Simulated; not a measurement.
# Te2Mo monolayer (2H) under uniaxial strain along the armchair direction, normal to a, with the width clamped, part 2 of 3

Wanted: the shifts of the zone-centre modes of Te2Mo monolayer (2H) with strain.

DFT PBEsol, scalar-relativistic, plane waves, PAW; PAW set soft_1.

So far: The starting structure; Relaxation.

## 3. Tight relaxation

Phonons need small forces and stress, so the relaxation is finished with tight tolerances on 9×9×1 k points.

input.yaml reads:

```yaml
crystal:
  lattice:
    - [3.4909760873, 0.0, 0.0]
    - [-1.7454880436, 3.0232739756, 0.0]
    - [0.0, 0.0, 31.0]
  atoms:
    - { symbol: Mo, position: [0.3333333333, 0.6666666667, 0.3225806452] }
    - { symbol: Te, position: [0.6666666667, 0.3333333333, 0.3807536595] }
    - { symbol: Te, position: [0.6666666667, 0.3333333333, 0.2644076308] }
  periodic: [true, true, false]
kpoints:
  mp_grid: { grid: [9, 9, 1] }
hamiltonian:
  xc: pbesol
  pseudopotentials: { kind: paw, paw: { folder: soft_1 }, xc_functional: pbe }
scf:
  occupations: { method: fixed }
output:
  forces: true
  stress: true
  eigenvalues: true
  write_density: true
  write_potential: true
  elf: true
  volumetric_format: npy
relax:
  adjacent_minimum: "off"
  f_tol: 0.001
  max_steps: 60
  cell: { stress_2d_tol: 0.002 }
```

The run is started by

```
$ dft run input.yaml --threads 4 --pin off --max-ram 16384MiB --backend cpu --events-out ev --progress --plain --runs-dir out
```

Numbers of over 12 decimals in the logs are rounded to 6 here.

The log of the run:

```text
[...]
Crystal: 3 atoms, lattice volume = 327.179 Å³
Basis set: ecut = 420 eV, 6373 PW (Γ), exchange–correlation on 48×48×432 points (8 copies of the dense FFT grid, shifted against one another)
Bands: 28, of which v1, the nominal top of the filled ones, is band 23 counted from 1 (22 counted from 0)
Symmetry: 12 space group operations
[...]
k-points: 12 of 81 (time reversal used)
[...]
--- Relaxed structure (1 steps of the walk, 1 accepted, 1 SCFs on fresh bases) ---
[...]
cell:  # Å, volume = 327.1795 Å³
    - [3.490976, -2.8867589464264648e-11, 0.0]
    - [-1.745488, 3.023274, 0.0]
    - [0.0, 0.0, 31.0]
  atoms:
    - { symbol: Mo, position: [0.333333, 0.666667, 0.322581] }
    - { symbol: Te, position: [0.666667, 0.333333, 0.380754] }
    - { symbol: Te, position: [0.666667, 0.333333, 0.264408] }
[key lines of the parts left out:]
SCF converged after 8 iterations
Free energy (F): -18701.485408 eV
Fermi energy:    -4.926153 eV
P = ½ c Tr σ = 0.0010 N/m
```

It took 10 s on 4 threads of Arm Neoverse V1, shared host; peak memory 0.63 GiB.

Little changed from the start: no atom moved by 0.005 Å and no cell edge by 0.1 %.

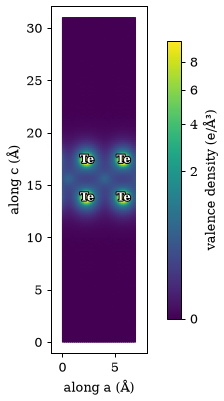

Valence density in the ac plane at fractional y = 0.333, with atoms of Te within 0.2 Å of it. It is the smooth field of the valence electrons, not physical close to the nuclei. The colour scale is stretched toward low values.

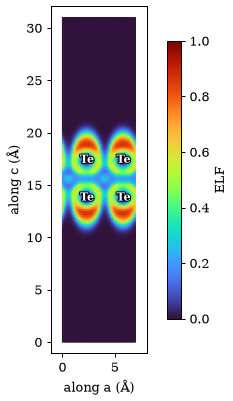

ELF in the ac plane at fractional y = 0.333, with atoms of Te within 0.2 Å of it. It is the smooth field of the valence electrons, not physical close to the nuclei.

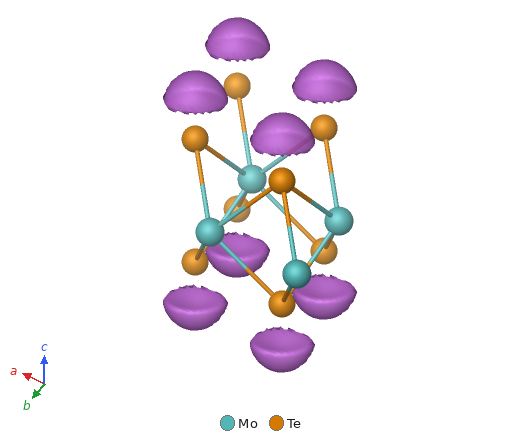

Surface of ELF = 0.78. 2×2×1 cells are drawn.

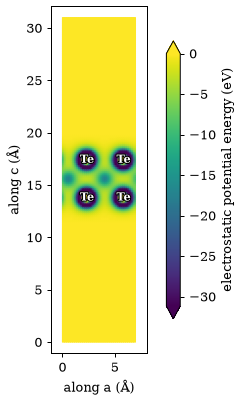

Electrostatic potential energy in the ac plane at fractional y = 0.333, with atoms of Te within 0.2 Å of it. With pseudopotentials it is smooth inside the atoms' cores, unlike the true potential.

The largest force component left is 0.56 meV/Å, within the tolerances set.

## 4. Zone-centre response at rest

Phonons follow from the second derivative of the energy, found here by linear response.

The modes at rest are the reference of the series.

Edit input.yaml of step 3 so:

```diff
@@ -18,13 +18,4 @@
 output:
-  forces: true
-  stress: true
   eigenvalues: true
-  write_density: true
-  write_potential: true
-  elf: true
-  volumetric_format: npy
-relax:
-  adjacent_minimum: "off"
-  f_tol: 0.001
-  max_steps: 60
-  cell: { stress_2d_tol: 0.002 }
+phonons:
+  method: dfpt
```

The log of the run:

```text
Warning: crystal.symmetry: narrowed to the stabiliser of the run's FFT grids — unitary ops 12 → 6. A phonons.method: dfpt run fills in the rows of the dynamical matrix that it does not solve by its symmetry operations, which is exact only for operations that map its FFT grids onto themselves: filled in by any other, the frequencies could depend on the order in which like atoms are typed, or, by more than the grids' own error, on where the crystal sits among the grids' points. Excluded: 6 operations. The run can therefore solve more perturbations, solve them on more k-points, or both, and cost more. [rest of the remark cut]
[...]
Crystal: 3 atoms, lattice volume = 327.179 Å³
Basis set: ecut = 420 eV, 6373 PW (Γ), exchange–correlation on 48×48×432 points (8 copies of the dense FFT grid, shifted against one another)
Bands: 28, of which v1, the nominal top of the filled ones, is band 23 counted from 1 (22 counted from 0)
Symmetry: 12 space group operations
k-points: 25 of 81 (irreducible under 2 space group operations, time reversal used)
[...]
SCF iter   1: F=—  HF=-18702.227338 eV  |F-HF|=—  |Δ(HF+E_count)|=         —  Δρ=2.40e-2  dr2=2.55e0  ethr=3.10e-3  ⟨swp⟩=7.4  Hψ=3567  notcnv=0  defer=69
[...]
SCF iter  13: F=-18701.485408 eV  HF=-18701.485408 eV  |F-HF|=5.09e-11  |Δ(HF+E_count)|=  9.46e-11  Δρ=4.08e-8  dr2=6.44e-12  ethr=1.00e-12  ⟨swp⟩=29.0  Hψ=7775  notcnv=0
SCF 1 converged in 13 iterations: F = -18701.485408 eV  dr2 = 6.44e-12
[...]
DFPT response loops at Γ: preconditioner auto → none (the input reference at scf.mixing.eps_inf says where Resta's filter doesn't serve); β = 0.50; Broyden in place of MSR1
SCF converged after 13 iterations
Free energy (F): -18701.485408 eV
[...]
Internal energy: -18701.485408 eV  (E = F + TS)
E sigma→0 (E₀):  -18701.485408 eV
Fermi energy:    -4.926157 eV
[...]
--- Band table (eV; the first three rows and the last of 25) ---
  k-point 0: bands = [... 19 lower, -6.5572, -5.7527, -5.7527, -5.4931, -1.6512 (-1.6512°), -1.6512 (-1.6512°), -1.3540, -1.3540, ... 1 higher]
  k-point 1: bands = [... 19 lower, -6.4089, -5.9788, -5.6652, -5.5016, -2.2999, -2.2805, -1.7293 (-1.7293°), -1.5158, ... 1 higher]
  k-point 2: bands = [... 19 lower, -6.4669, -6.0100, -5.9736, -5.6872, -3.2897, -2.6768, -2.4588, -1.2843, ... 1 higher]
  k-point 24: bands = [... 19 lower, -7.8116, -7.2090, -6.1405, -5.3153, -3.5639, -3.0910, -2.7947, -1.2672, ... 1 higher]
  ° read free of the cell's end (the report's vacuum.weakly_bound_levels)
--- Phonons (Γ-DFPT): 6 representative perturbations + reference, on 25 of 81 k-points (Σ response iterations 25) ---
  ASR residual: 1.250e-4 → 0.000e0 eV/Å²; symmetrization residual: 8.500e-5 eV/Å²
  The last average, over the group as it would stand without the narrowing to the FFT grids, took up to 1.944e-6 eV/Å² of the zone centre's force constants
  ASR residual per site (eV/Å²): 8.29e-5 1.25e-4 1.22e-4
  Γ frequencies (cm⁻¹): 0.00 0.00 0.00 118.18 118.18 173.34 238.23 238.23 295.27
  non-analytic LO–TO correction: not included (Born effective charges unavailable; polar crystals: no LO–TO splitting at Γ)
```

Wall time 52 s (4 threads); peak memory 1.2 GiB; 3.3 min of CPU time.

The column dr2 measures how far the density is from self-consistency, as an energy; F and HF (Harris–Foulkes) agree once it is small.

This step gave:

* sum-rule residual before enforcement: 1.25e-4 eV/Å²
* point group: -6m2
* highest optical mode at the zone centre (no LO-TO term): 295.3 cm⁻¹
* lowest optical zone-centre mode: 118.2 cm⁻¹

Without the LO-TO term. Patterns of degenerate modes are one choice out of their space. The modes at Γ (shares of kinetic energy by element, %):

| mode | frequency (cm⁻¹) | symmetry | Mo % | Te % |
| --- | --- | --- | --- | --- |
| 1 | 0.0 | acoustic | 27 | 73 |
| 2 | 0.0 | acoustic | 27 | 73 |
| 3 | 0.0 | acoustic | 27 | 73 |
| 4 | 118.2 | E'' | 0 | 100 |
| 5 | 118.2 | E'' | 0 | 100 |
| 6 | 173.3 | A1' | 0 | 100 |
| 7 | 238.2 | E' | 73 | 27 |
| 8 | 238.2 | E' | 73 | 27 |
| 9 | 295.3 | A2'' | 73 | 27 |

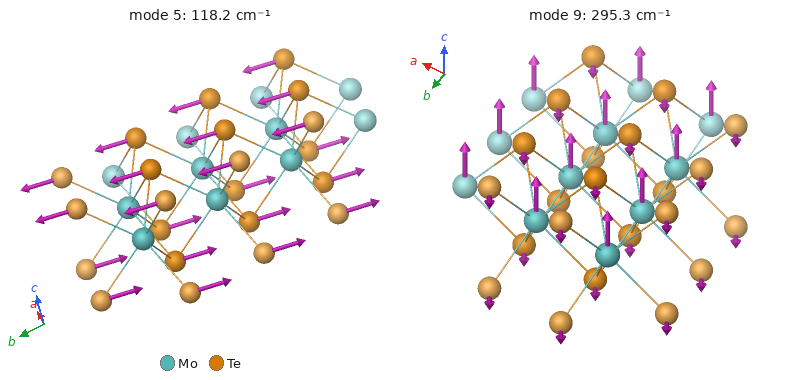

Displacement patterns of modes 5 and 9 at Γ; arrows are exaggerated. 2×3×1 cells are drawn. Some periodic images of atoms are drawn too.

Before it was imposed, the acoustic sum rule was missed by 1.3e-4 eV/Å². Small misses are needed for a sound result but don't prove that mesh and cutoff are converged. The lowest optical mode is real, 118 cm⁻¹.

## 5. Relaxation of a member: uniaxial strain of +5 % along the armchair direction, normal to a, with the width clamped

The cell takes a uniaxial strain of +5 % along the armchair direction, normal to a, with the width clamped. The cell is held, and the atoms relax in it.

input.yaml, the sections that differ from step 4:

```yaml
crystal:
  lattice:
    - [3.4909760873, 0.0, 0.0]
    - [-1.7454880436, 3.1744376746, 0.0]
    - [0.0, 0.0, 31.0]
  atoms:
    - { symbol: Mo, position: [0.3352921442, 0.6705842886, 0.3225806452] }
    - { symbol: Te, position: [0.6656872611, 0.3313745224, 0.3798921805] }
    - { symbol: Te, position: [0.6656872611, 0.3313745224, 0.2652691099] }
  periodic: [true, true, false]
scf:
  occupations: { method: gaussian, width: 0.02 }
output:
  forces: true
  stress: true
  eigenvalues: true
relax:
  adjacent_minimum: "off"
  f_tol: 0.001
  max_steps: 60
# kpoints, hamiltonian: as in step 4
# phonons: removed
```

The log of the run:

```text
[...]
F+E_penalty+E_count = -18701.41818443 eV   max|allowed force component| = 7.276e-4 eV/Å
  cell:  # Å, volume = 343.5385 Å³
    - [3.4909760873, -2.749294234506612e-11, 0.0]
    - [-1.745488043625, 3.174438, 0.0]
    - [0.0, 0.0, 31.0]
  atoms:
    - { symbol: Mo, position: [0.335720, 0.671440, 0.3225806452] }
    - { symbol: Te, position: [0.665473, 0.330947, 0.379681] }
    - { symbol: Te, position: [0.665473, 0.330947, 0.265480] }
[key lines of the parts left out:]
SCF converged after 5 iterations
Free energy (F): -18701.418184 eV
Fermi energy:    -4.532113 eV
P = ½ c Tr σ = -2.3602 N/m
```

Wall time 28 s (4 threads); peak memory 0.72 GiB; 1.8 min of CPU time.

The steps of the relaxation:

| step | energy less that of the first step (eV) | largest force component (eV/Å) |
| --- | --- | --- |
| 1 | 0.0000 | 0.0887 |
| 2 | 0.0047 | 0.2698 |
| 3 | -0.0007 | 0.0039 |
| 4 | -0.0007 | 0.0007 |

Relaxation step 2 was tried and not accepted.

The run keeps the 4 symmetry operations that it works with, so distortions that break them were not tested.

The relaxed structure:

```cif
data_structure
_symmetry_space_group_name_H-M 'P 1'
_symmetry_Int_Tables_number 1
_cell_length_a 3.4910
_cell_length_b 3.6227
_cell_length_c 31.0000
_cell_angle_alpha 90.000
_cell_angle_beta 90.000
_cell_angle_gamma 118.805
_cell_volume 343.54
loop_
_atom_site_label
_atom_site_type_symbol
_atom_site_fract_x
_atom_site_fract_y
_atom_site_fract_z
_atom_site_occupancy
Mo1 Mo 0.33572 0.67144 0.32258 1
Te2 Te 0.66547 0.33095 0.37968 1
Te3 Te 0.66547 0.33095 0.26548 1
```

Numbers from this step:

```
gap on the k-mesh : 0.9892 eV
area per atom     : 3.694 Å²
```

The largest force component left is 0.73 meV/Å.

## 6. Modes of this member: uniaxial strain of +5 % along the armchair direction, normal to a, with the width clamped

The zone-centre modes follow for uniaxial strain of +5 % along the armchair direction, normal to a, with the width clamped.

input.yaml, the sections that differ from step 5:

```yaml
crystal:
  lattice:
    - [3.4909760873, 0.0, 0.0]
    - [-1.7454880436, 3.1744376746, 0.0]
    - [0.0, 0.0, 31.0]
  atoms:
    - { symbol: Mo, position: [0.335720094, 0.6714401881, 0.3225806452] }
    - { symbol: Te, position: [0.6654732862, 0.3309465726, 0.3796808638] }
    - { symbol: Te, position: [0.6654732862, 0.3309465726, 0.2654804266] }
  periodic: [true, true, false]
scf:
  occupations: { method: fixed }
output:
  eigenvalues: true
phonons:
  method: dfpt
# kpoints, hamiltonian: as in step 5
# relax: removed
```

The log of the run:

```text
[...]
Crystal: 3 atoms, lattice volume = 343.538 Å³
Basis set: ecut = 420 eV, 6633 PW (Γ), exchange–correlation on 60×60×432 points (8 copies of the dense FFT grid, shifted against one another)
Bands: 28, of which v1, the nominal top of the filled ones, is band 23 counted from 1 (22 counted from 0)
Symmetry: 4 space group operations
k-points: 25 of 81 (irreducible under 2 space group operations, time reversal used)
[...]
SCF iter   1: F=—  HF=-18702.169048 eV  |F-HF|=—  |Δ(HF+E_count)|=         —  Δρ=2.44e-2  dr2=2.82e0  ethr=3.10e-3  ⟨swp⟩=7.6  Hψ=3596  notcnv=0  defer=72
[...]
SCF iter  11: F=-18701.418184 eV  HF=-18701.418184 eV  |F-HF|=1.46e-11  |Δ(HF+E_count)|=  3.13e-10  Δρ=6.28e-8  dr2=2.32e-11  ethr=1.00e-12  ⟨swp⟩=28.6  Hψ=7662  notcnv=0
SCF 1 converged in 11 iterations: F = -18701.418184 eV  dr2 = 2.32e-11
[...]
SCF converged after 11 iterations
Free energy (F): -18701.418184 eV
[...]
Internal energy: -18701.418184 eV  (E = F + TS)
E sigma→0 (E₀):  -18701.418184 eV
Fermi energy:    -5.026634 eV
[...]
--- Band table (eV; the first three rows and the last of 25) ---
  k-point 0: bands = [... 19 lower, -6.5552, -6.1001, -5.8126, -5.3276, -2.1418, -1.9322 (-1.9321°), -1.8220 (-1.8220°), -1.4410, ... 1 higher]
  k-point 1: bands = [... 19 lower, -6.4430, -5.9976, -5.8527, -5.3923, -2.7048, -2.6303, -1.7611 (-1.7611°), -1.6779, ... 1 higher]
  k-point 2: bands = [... 19 lower, -6.4020, -6.0819, -6.0070, -5.7026, -3.4482, -2.8391, -2.4323, -1.3983, ... 1 higher]
  k-point 24: bands = [... 19 lower, -7.7709, -7.0986, -6.0251, -5.5789, -3.6086, -3.1691, -2.9377, -1.3235, ... 1 higher]
  ° read free of the cell's end (the report's vacuum.weakly_bound_levels)
[...]
ASR residual: 2.652e-4 → 0.000e0 eV/Å²; symmetrization residual: 4.623e-5 eV/Å²
[...]
ASR residual per site (eV/Å²): 2.65e-4 6.68e-5 5.82e-5
  Γ frequencies (cm⁻¹): 0.00 0.00 0.00 115.76 117.33 172.31 231.32 236.48 290.66
[...]
```

Run time: 78 s. Hardware: 4 threads; peak memory 1.3 GiB; 4.9 min of CPU time.

Numbers from this step:

| Item | Value |
| --- | --- |
| sum-rule residual before enforcement | 2.65e-4 eV/Å² |
| point group | mm2 |
| highest optical mode at the zone centre (no LO-TO term) | 290.7 cm⁻¹ |
| lowest optical zone-centre mode | 115.8 cm⁻¹ |

Without the LO-TO term. Patterns of degenerate modes are one choice out of their space. Modes at Γ, with each element's share of the kinetic energy:

| mode | frequency (cm⁻¹) | symmetry | Mo % | Te % |
| --- | --- | --- | --- | --- |
| 1 | 0.0 | acoustic | 27 | 73 |
| 2 | 0.0 | acoustic | 27 | 73 |
| 3 | 0.0 | acoustic | 27 | 73 |
| 4 | 115.8 | B1 | 0 | 100 |
| 5 | 117.3 | A2 | 0 | 100 |
| 6 | 172.3 | A1 | 0 | 100 |
| 7 | 231.3 | A1 | 72 | 28 |
| 8 | 236.5 | B2 | 73 | 27 |
| 9 | 290.7 | B1 | 73 | 27 |

The lowest optical mode is real, 116 cm⁻¹, and the highest lies at 290.7 cm⁻¹.

## 7. Relaxation of a member: uniaxial strain of -3 % along the armchair direction, normal to a, with the width clamped

The cell takes a uniaxial strain of -3 % along the armchair direction, normal to a, with the width clamped. The cell is held, and the atoms relax in it.

input.yaml, the sections that differ from step 6:

```yaml
crystal:
  lattice:
    - [3.4909760873, 0.0, 0.0]
    - [-1.7454880436, 2.9325757565, 0.0]
    - [0.0, 0.0, 31.0]
  atoms:
    - { symbol: Mo, position: [0.3321974852, 0.6643949705, 0.3225806452] }
    - { symbol: Te, position: [0.6672345907, 0.3344691814, 0.381193912] }
    - { symbol: Te, position: [0.6672345907, 0.3344691814, 0.2639673784] }
  periodic: [true, true, false]
scf:
  occupations: { method: gaussian, width: 0.02 }
output:
  forces: true
  stress: true
  eigenvalues: true
relax:
  adjacent_minimum: "off"
  f_tol: 0.001
  max_steps: 60
# kpoints, hamiltonian: as in step 6
# phonons: removed
```

The log of the run:

```text
[...]
Crystal: 3 atoms, lattice volume = 317.364 Å³
Basis set: ecut = 420 eV, 6195 PW (Γ), exchange–correlation on 48×48×432 points (8 copies of the dense FFT grid, shifted against one another)
Bands: 28, of which v1, the nominal top of the filled ones, is band 23 counted from 1 (22 counted from 0)
Symmetry: 4 space group operations
[...]
F+E_penalty+E_count = -18701.45622444 eV   max|allowed force component| = 2.786e-5 eV/Å
  cell:  # Å, volume = 317.3641 Å³
    - [3.4909760873, -2.976040150790341e-11, 0.0]
    - [-1.745488043625, 2.932576, 0.0]
    - [0.0, 0.0, 31.0]
  atoms:
    - { symbol: Mo, position: [0.331584, 0.663169, 0.3225806452] }
    - { symbol: Te, position: [0.667541, 0.335082, 0.381414] }
    - { symbol: Te, position: [0.667541, 0.335082, 0.263747] }
[key lines of the parts left out:]
SCF converged after 5 iterations
Free energy (F): -18701.456224 eV
Fermi energy:    -4.221185 eV
P = ½ c Tr σ = 1.8555 N/m
```

Wall time 31 s (4 threads); peak memory 0.69 GiB.

[end of part 2 of 3]

[Logs are printed without paths, hosts, clocks, repeated set-up lines and the standing remarks that a program may print on its own settings, such as how far it seeks lower states.]

[Hosts, paths, dates, database ids (printed as entryN), source tags and the programs' standing remarks are cut or masked in the printed files.]
